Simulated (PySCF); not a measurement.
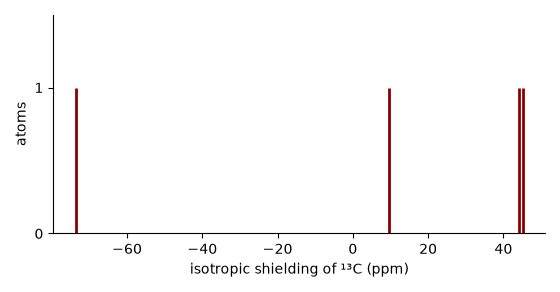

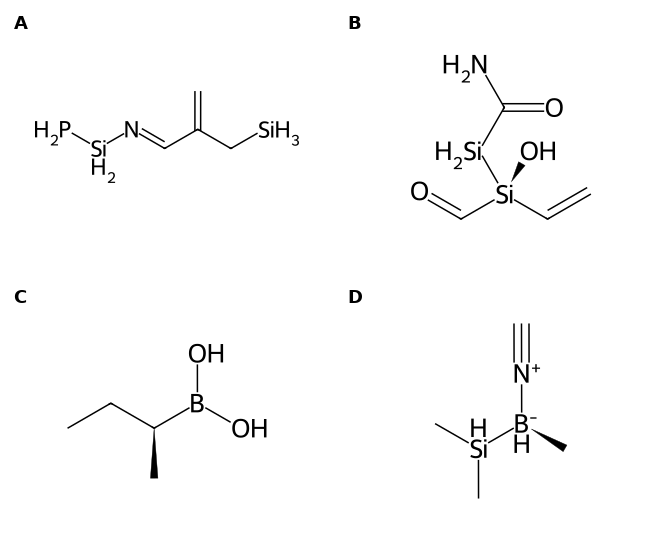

The sticks are computed shieldings of one of the molecules, for one fixed geometry (GFN2-xTB) with near-equal lines merged to their mean. Low shielding means a high chemical shift. Method: GIAO PBE0/pcSseg-1 NMR shielding, non-relativistic, gas phase (PySCF 2.14.0).

> Match the spectrum to a structure.

B, `C=C[Si@](O)(C=O)[SiH2]C(N)=O`. Its 4 C atoms give lines at −73.7, 9.7, 44.2, 45.2 ppm.

The geometry is semi-empirical. Around B, P, Si such bond lengths and angles can be off by a tenth of an ångström or more and by several degrees, and values that hang on the shape move with them.

Run times: 4 timed runs behind this (PBE0/pcSseg-1 NMR shielding; inputs of 18 to 20 atoms) took 41 s to 2.4 min of wall time each, on one thread of Arm Neoverse N1. The hosts were shared with other jobs, which can slow a run.
